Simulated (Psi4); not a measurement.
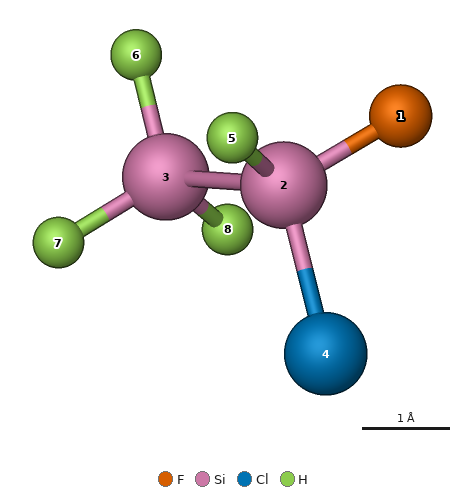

Fig. 1: The starting structure (ball-and-stick view, seen at a tilt; atoms are numbered from 1 in the order of the input).

# Molecular dynamics of Si2H4ClF (part 1 of 2)

The run: molecular dynamics of Si2H4ClF, SMILES F[SiH]([SiH3])Cl. Method and program: PBE0/6-311G**, RKS (Psi4 1.11).

The geometry comes from this level: PBE0-D4/def2-TZVP.

What the program printed:
```
gradient() will perform analytic gradient computation.

   => Loading Basis Set <=

    Name: 6-311G**
    Role: ORBITAL
    Keyword: BASIS

         ---------------------------------------------------------
                                   SCF
                              RKS Reference
                        1 Threads,   1525 MiB Core
         ---------------------------------------------------------

  ==> Geometry <==

    Molecular point group: c1
    Full point group: C1

    Geometry (in Angstrom), charge = 0, multiplicity = 1:

       Center              X                  Y                   Z               Mass
    ------------   -----------------  -----------------  -----------------  -----------------
         F           -0.713902749040     1.545350155580     0.724022973222    18.998403162730
         SI           0.243401344851     0.569703198774    -0.097453899219    27.976926534650
         SI           1.159941076127    -1.054316049432     1.338215264926    27.976926534650
         CL          -0.884545580264    -0.370790714258    -1.500778311036    34.968852682000
         H            1.173995774881     1.392191406533    -0.910098765583     1.007825032230
         H            1.982840132976    -0.399520084355     2.395278871238     1.007825032230
         H            1.973661404884    -1.985201702858     0.517816659762     1.007825032230
         H            0.062218039608    -1.820538564130     1.978374622337     1.007825032230

  Running in c1 symmetry.

  Rotational constants: A =      0.14152  B =      0.07282  C =      0.05267 [cm^-1]
  Rotational constants: A =   4242.80907  B =   2183.08825  C =   1579.10214 [MHz]
  Nuclear repulsion =  276.719744498443561

  Charge       = 0
  Multiplicity = 1
  Electrons    = 58
  Nalpha       = 29
  Nbeta        = 29

  ==> Algorithm <==

  SCF Algorithm Type is DF.
  DIIS enabled.
  MOM disabled.
  Fractional occupation disabled.
  Guess Type is SAD.
  Energy threshold   = 1.00e-08
  Density threshold  = 1.00e-08
  Integral threshold = 1.00e-12

  ==> Primary Basis <==

  Basis Set: 6-311G**
    Blend: 6-311G**
    Number of shells: 60
    Number of basis functions: 120
    Number of Cartesian functions: 124
    Spherical Harmonics?: true
    Max angular momentum: 2

  ==> DFT Potential <==

   => LibXC <=

    Version 7.1.2

   => Composite Functional: PBE0 <=

    PBE0 Hyb-GGA Exchange-Correlation Functional

    Deriv               =              1
    GGA                 =           TRUE
    Meta                =          FALSE

    Exchange Hybrid     =           TRUE
    MP2 Hybrid          =          FALSE

   => Exchange Functionals <=

    0.7500   Perdew, Burke & Ernzerhof

   => Exact (HF) Exchange <=

    0.2500               HF

   => Correlation Functionals <=

    1.0000   Perdew, Burke & Ernzerhof

   => LibXC Density Thresholds  <==

    XC_HYB_GGA_XC_PBEH:  1.00E-15

   => Molecular Quadrature <=

    Radial Scheme          =       TREUTLER
    Pruning Scheme         =           NONE
    Nuclear Scheme         =       TREUTLER

    Blocking Scheme        =         OCTREE
    BS radius alpha        =              1
    Pruning alpha          =              1
    Radial Points          =             75
    Spherical Points       =            302
    Total Points           =         172857
    Total Blocks           =           1351
    Max Points             =            256
    Max Functions          =            106
    Weights Tolerance      =       1.00E-15

   => Loading Basis Set <=

    Name: (6-311G** AUX)
    Role: JKFIT
    Keyword: DF_BASIS_SCF

  ==> Integral Setup <==

  DFHelper Memory: AOs need 0.060 GiB; user supplied 0.751 GiB.
  SCF_SUBTYPE=INCORE selected. In-core MEM_DF algorithm will be used.
  Using in-core AOs.

  ==> MemDFJK: Density-Fitted J/K Matrices <==

    J tasked:                   Yes
    K tasked:                   Yes
    wK tasked:                   No
    Memory [MiB]:               768
    Algorithm:                 Core
    Schwarz Cutoff:           1E-12
    Mask sparsity (%):       9.7083
    Fitting Condition:        1E-10

   => Auxiliary Basis Set <=

  Basis Set: (6-311G** AUX)
    Blend: CC-PVTZ-JKFIT
    Number of shells: 176
    Number of basis functions: 562
    Number of Cartesian functions: 671
    Spherical Harmonics?: true
    Max angular momentum: 4

  Cached 100.0% of DFT collocation blocks in 0.367 [GiB].

  Minimum eigenvalue in the overlap matrix is 8.4790779375E-03.
  Reciprocal condition number of the overlap matrix is 1.6816810089E-03.
    Using symmetric orthogonalization.

  ==> Pre-Iterations <==

  SCF Guess: Superposition of Atomic Densities via on-the-fly atomic UHF (no occupation information).

   -------------------------
    Irrep   Nso     Nmo
   -------------------------
     A        120     120
   -------------------------
    Total     120     120
   -------------------------

  ==> Iterations <==

                           Total Energy        Delta E     RMS |[F,P]|

   @DF-RKS iter SAD: -1140.67580726030542   -1.14068e+03   0.00000e+00
   @DF-RKS iter   1: -1141.00404465095880   -3.28237e-01   4.50809e-03 DIIS/ADIIS
   @DF-RKS iter   2: -1141.00007804819666    3.96660e-03   4.60532e-03 DIIS/ADIIS
   @DF-RKS iter   3: -1141.08125303506995   -8.11750e-02   1.16077e-03 DIIS/ADIIS
   @DF-RKS iter   4: -1141.08686265003166   -5.60961e-03   9.77881e-05 DIIS
   @DF-RKS iter   5: -1141.08691801458099   -5.53645e-05   2.42065e-05 DIIS
   @DF-RKS iter   6: -1141.08692177583544   -3.76125e-06   6.23928e-06 DIIS
   @DF-RKS iter   7: -1141.08692200285304   -2.27018e-07   1.40009e-06 DIIS
   @DF-RKS iter   8: -1141.08692201788608   -1.50330e-08   3.91296e-07 DIIS
   @DF-RKS iter   9: -1141.08692201909253   -1.20644e-09   8.89432e-08 DIIS
   @DF-RKS iter  10: -1141.08692201914073   -4.82032e-11   1.40202e-08 DIIS
   @DF-RKS iter  11: -1141.08692201914459   -3.86535e-12   2.96238e-09 DIIS
  Energy and wave function converged.

  ==> Post-Iterations <==

   Electrons on quadrature grid:
      Ntotal   =   58.0000003535 ; deviation = 3.535e-07

    Orbital Energies [Eh]
    ---------------------

    Doubly Occupied:

       1A   -101.733216     2A    -66.318224     3A    -66.254118
       4A    -24.768260     5A     -9.544301     6A     -7.278527
       7A     -7.272937     8A     -7.272419     9A     -5.400724
      10A     -5.343727    11A     -3.737248    12A     -3.735275
      13A     -3.732192    14A     -3.677892    15A     -3.677276
      16A     -3.677221    17A     -1.236773    18A     -0.867727
      19A     -0.604463    20A     -0.558066    21A     -0.487517
      22A     -0.481416    23A     -0.469795    24A     -0.401955
      25A     -0.385558    26A     -0.377205    27A     -0.371203
      28A     -0.355740    29A     -0.312635

    Virtual:

      30A     -0.018990    31A     -0.011844    32A      0.008386
      33A      0.040767    34A      0.062513    35A      0.068275
      36A      0.086877    37A      0.138489    38A      0.142041
      39A      0.146245    40A      0.163264    41A      0.178235
      42A      0.220539    43A      0.242881    44A      0.270675
      45A      0.328384    46A      0.349958    47A      0.364346
      48A      0.374993    49A      0.375772    50A      0.426262
      51A      0.485044    52A      0.488536    53A      0.515381
      54A      0.559337    55A      0.604061    56A      0.614979
      57A      0.694433    58A      0.813283    59A      0.822731
      60A      0.823570    61A      0.848072    62A      0.868264
      63A      0.880244    64A      0.880769    65A      0.920747
      66A      0.967826    67A      1.092256    68A      1.101499
      69A      1.111092    70A      1.115584    71A      1.131094
      72A      1.176812    73A      1.190954    74A      1.246401
      75A      1.262447    76A      1.266057    77A      1.316437
      78A      1.405805    79A      1.418734    80A      1.475981
      81A      1.521599    82A      1.597654    83A      1.607592
      84A      1.627662    85A      1.771731    86A      1.835484
      87A      1.998347    88A      2.082906    89A      2.088906
      90A      2.180160    91A      2.183467    92A      2.335889
      93A      2.526709    94A      2.585712    95A      2.597366
      96A      2.617541    97A      3.784487    98A      3.787047
      99A      3.837109   100A      3.843169   101A      4.146959
     102A      5.491194   103A      5.576878   104A      6.128158
     105A      6.165753   106A      6.208996   107A      9.622309
     108A     11.313386   109A     11.346932   110A     11.390654
     111A     11.397000   112A     11.434826   113A     11.440791
     114A     25.580301   115A     25.601784   116A     25.958549
     117A     66.853307   118A    141.059867   119A    141.203154
     120A    215.797750

    Final Occupation by Irrep:
              A
    DOCC [    29 ]
    NA   [    29 ]
    NB   [    29 ]

  @DF-RKS Final Energy: -1141.08692201914459

   => Energetics <=

    Nuclear Repulsion Energy =            276.7197444984435606
    One-Electron Energy =               -2131.2587488141607537
    Two-Electron Energy =                 775.1386030595992906
    DFT Exchange-Correlation Energy =     -61.6865207630266426
    Empirical Dispersion Energy =           0.0000000000000000
    VV10 Nonlocal Energy =                  0.0000000000000000
    Total Energy =                      -1141.0869220191445947

Computation Completed

Properties will be evaluated at   0.000000,   0.000000,   0.000000 [a0]

Properties computed using the SCF density matrix

 Multipole Moments:

 ------------------------------------------------------------------------------------
     Multipole            Electronic (a.u.)      Nuclear  (a.u.)        Total (a.u.)
 ------------------------------------------------------------------------------------

 L = 1.  Multiply by 2.5417464519 to convert [e a0] to [Debye]
 Dipole X            :         -5.6331049            6.3818123            0.7487074
 Dipole Y            :          3.5730796           -3.7661100           -0.1930304
 Dipole Z            :         -4.1528026            4.4503163            0.2975137
 Magnitude           :                                                    0.8284552

 ------------------------------------------------------------------------------------

	total time  =          9 seconds =       0.15 minutes

         ------------------------------------------------------------
                                   SCF GRAD
         ------------------------------------------------------------

  ==> Geometry <==

    Molecular point group: c1
    Full point group: C1

    Geometry (in Angstrom), charge = 0, multiplicity = 1:

       Center              X                  Y                   Z               Mass
    ------------   -----------------  -----------------  -----------------  -----------------
         F           -0.713902749040     1.545350155580     0.724022973222    18.998403162730
         SI           0.243401344851     0.569703198774    -0.097453899219    27.976926534650
         SI           1.159941076127    -1.054316049432     1.338215264926    27.976926534650
         CL          -0.884545580264    -0.370790714258    -1.500778311036    34.968852682000
         H            1.173995774881     1.392191406533    -0.910098765583     1.007825032230
         H            1.982840132976    -0.399520084355     2.395278871238     1.007825032230
         H            1.973661404884    -1.985201702858     0.517816659762     1.007825032230
         H            0.062218039608    -1.820538564130     1.978374622337     1.007825032230

  Nuclear repulsion =  276.719744498443561

  ==> Basis Set <==

  Basis Set: 6-311G**
    Blend: 6-311G**
    Number of shells: 60
    Number of basis functions: 120
    Number of Cartesian functions: 124
    Spherical Harmonics?: true
    Max angular momentum: 2

  ==> DFJKGrad: Density-Fitted SCF Gradients <==

    Gradient:                    1
    J tasked:                  Yes
    K tasked:                  Yes
    wK tasked:                  No
    Integrals threads:           1
    Memory [MiB]:             1144
    Schwarz Cutoff:          1E-12
    Fitting Condition:       1E-10

   => Auxiliary Basis Set <=

  Basis Set: (6-311G** AUX)
    Blend: CC-PVTZ-JKFIT
    Number of shells: 176
    Number of basis functions: 562
    Number of Cartesian functions: 671
    Spherical Harmonics?: true
    Max angular momentum: 4

  ==> DFT Potential <==

   => LibXC <=

    Version 7.1.2

   => Composite Functional: PBE0 <=

    PBE0 Hyb-GGA Exchange-Correlation Functional

    Deriv               =              1
    GGA                 =           TRUE
    Meta                =          FALSE

    Exchange Hybrid     =           TRUE
    MP2 Hybrid          =          FALSE

   => Exchange Functionals <=

    0.7500   Perdew, Burke & Ernzerhof

   => Exact (HF) Exchange <=

    0.2500               HF

   => Correlation Functionals <=

    1.0000   Perdew, Burke & Ernzerhof

   => LibXC Density Thresholds  <==

    XC_HYB_GGA_XC_PBEH:  1.00E-15

   => Molecular Quadrature <=

    Radial Scheme          =       TREUTLER
    Pruning Scheme         =           NONE
    Nuclear Scheme         =       TREUTLER

    Blocking Scheme        =         OCTREE
    BS radius alpha        =              1
    Pruning alpha          =              1
    Radial Points          =             75
    Spherical Points       =            302
    Total Points           =         172857
    Total Blocks           =           1351
    Max Points             =            256
    Max Functions          =            106
    Weights Tolerance      =       1.00E-15

  -Total Gradient:
     Atom            X                  Y                   Z
    ------   -----------------  -----------------  -----------------
       1        0.007158958327    -0.008801509669    -0.007046624055
       2       -0.012990101569     0.005680475687     0.002958773821
       3        0.000718202827    -0.003503347197    -0.000167522672
       4        0.008175370125     0.006360795169     0.007188367003
       5       -0.001756573233    -0.000714296244    -0.004248404053
       6       -0.000632507094     0.000826632524     0.001243368386
       7       -0.002219480325     0.000062443887     0.000474613621
       8        0.001756114209    -0.000136375601    -0.000325955945

	total time  =          3 seconds =       0.05 minutes
```

Standard output:
```
step   0  Epot  -31050.579902  Ekin  0.079466  Etot  -31050.500436 eV  T    76.8 K
step   1  Epot  -31050.579386  Ekin  0.078943  Etot  -31050.500444 eV  T    76.3 K
step   2  Epot  -31050.578708  Ekin  0.078257  Etot  -31050.500451 eV  T    75.7 K
step   3  Epot  -31050.577882  Ekin  0.077424  Etot  -31050.500458 eV  T    74.9 K
step   4  Epot  -31050.576925  Ekin  0.076461  Etot  -31050.500464 eV  T    73.9 K
step   5  Epot  -31050.575860  Ekin  0.075390  Etot  -31050.500470 eV  T    72.9 K
step   6  Epot  -31050.574710  Ekin  0.074234  Etot  -31050.500476 eV  T    71.8 K
step   7  Epot  -31050.573500  Ekin  0.073017  Etot  -31050.500482 eV  T    70.6 K
step   8  Epot  -31050.572254  Ekin  0.071767  Etot  -31050.500488 eV  T    69.4 K
step   9  Epot  -31050.570999  Ekin  0.070505  Etot  -31050.500493 eV  T    68.2 K
step  10  Epot  -31050.569756  Ekin  0.069257  Etot  -31050.500499 eV  T    67.0 K
step  11  Epot  -31050.568545  Ekin  0.068041  Etot  -31050.500504 eV  T    65.8 K
step  12  Epot  -31050.567383  Ekin  0.066873  Etot  -31050.500510 eV  T    64.7 K
step  13  Epot  -31050.566282  Ekin  0.065767  Etot  -31050.500515 eV  T    63.6 K
step  14  Epot  -31050.565251  Ekin  0.064730  Etot  -31050.500521 eV  T    62.6 K
step  15  Epot  -31050.564292  Ekin  0.063765  Etot  -31050.500526 eV  T    61.7 K
step  16  Epot  -31050.563403  Ekin  0.062870  Etot  -31050.500532 eV  T    60.8 K
step  17  Epot  -31050.562578  Ekin  0.062040  Etot  -31050.500538 eV  T    60.0 K
step  18  Epot  -31050.561808  Ekin  0.061265  Etot  -31050.500543 eV  T    59.2 K
step  19  Epot  -31050.561080  Ekin  0.060532  Etot  -31050.500549 eV  T    58.5 K
step  20  Epot  -31050.560379  Ekin  0.059825  Etot  -31050.500554 eV  T    57.9 K
step  21  Epot  -31050.559689  Ekin  0.059130  Etot  -31050.500559 eV  T    57.2 K
step  22  Epot  -31050.558993  Ekin  0.058429  Etot  -31050.500564 eV  T    56.5 K
step  23  Epot  -31050.558275  Ekin  0.057707  Etot  -31050.500568 eV  T    55.8 K
step  24  Epot  -31050.557522  Ekin  0.056950  Etot  -31050.500572 eV  T    55.1 K
step  25  Epot  -31050.556722  Ekin  0.056147  Etot  -31050.500576 eV  T    54.3 K
```

Trajectory as extended XYZ (Å, eV, eV/Å), 26 frames, from step=0 to step=25:
```
8
Properties=species:S:1:pos:R:3:forces:R:3 step=0 energy=-31050.58015
F    -1.3290    1.7968    0.1612   -0.3890   0.3722   0.3015
Si   -0.3829    0.8128   -0.6677    0.4798  -0.2769  -0.1323
Si    0.5390   -0.7930    0.7613   -0.0044   0.0036   0.0013
Cl   -1.5341   -0.1301   -2.0759   -0.1164  -0.0512  -0.1490
H     0.5966    1.6554   -1.3923    0.0021  -0.0128  -0.0431
H     1.3557   -0.1311    1.8123    0.0222   0.0288   0.0266
H     1.4035   -1.6938   -0.0444    0.0303  -0.0267  -0.0287
H    -0.5566   -1.5741    1.3896   -0.0326  -0.0238   0.0223
8
Properties=species:S:1:pos:R:3:forces:R:3 step=1 energy=-31050.57964
F    -1.3294    1.7965    0.1607   -0.3973   0.3852   0.3119
Si   -0.3832    0.8131   -0.6677    0.4988  -0.2869  -0.1400
Si    0.5387   -0.7935    0.7615   -0.0058   0.0420   0.0063
Cl   -1.5332   -0.1297   -2.0757   -0.1299  -0.0629  -0.1590
H     0.5943    1.6548   -1.3963    0.0049  -0.0113  -0.0318
H     1.3554   -0.1319    1.8128    0.0235   0.0264   0.0232
H     1.4000   -1.6947   -0.0439    0.0523  -0.0438  -0.0453
H    -0.5559   -1.5734    1.3897   -0.0546  -0.0356   0.0330
8
Properties=species:S:1:pos:R:3:forces:R:3 step=2 energy=-31050.57896
F    -1.3298    1.7963    0.1602   -0.4051   0.3976   0.3217
Si   -0.3834    0.8134   -0.6677    0.5171  -0.2960  -0.1475
Si    0.5383   -0.7941    0.7617   -0.0069   0.0798   0.0117
Cl   -1.5324   -0.1294   -2.0755   -0.1434  -0.0747  -0.1689
H     0.5921    1.6543   -1.4003    0.0077  -0.0099  -0.0202
H     1.3552   -0.1327    1.8134    0.0246   0.0238   0.0195
H     1.3966   -1.6956   -0.0435    0.0738  -0.0605  -0.0615
H    -0.5552   -1.5728    1.3899   -0.0761  -0.0470   0.0435
8
Properties=species:S:1:pos:R:3:forces:R:3 step=3 energy=-31050.57813
F    -1.3303    1.7960    0.1598   -0.4121   0.4092   0.3310
Si   -0.3837    0.8138   -0.6677    0.5347  -0.3043  -0.1547
Si    0.5380   -0.7946    0.7619   -0.0077   0.1166   0.0171
Cl   -1.5315   -0.1290   -2.0753   -0.1569  -0.0865  -0.1787
H     0.5898    1.6537   -1.4043    0.0104  -0.0086  -0.0085
H     1.3549   -0.1334    1.8139    0.0254   0.0211   0.0155
H     1.3931   -1.6965   -0.0431    0.0946  -0.0766  -0.0771
H    -0.5546   -1.5721    1.3900   -0.0968  -0.0578   0.0536
```

The Psi4 run behind this (8 atoms in its input) took 5.3 min on one thread of AMD EPYC 7R43 (Zen 3). The host was shared, so the time is rough.
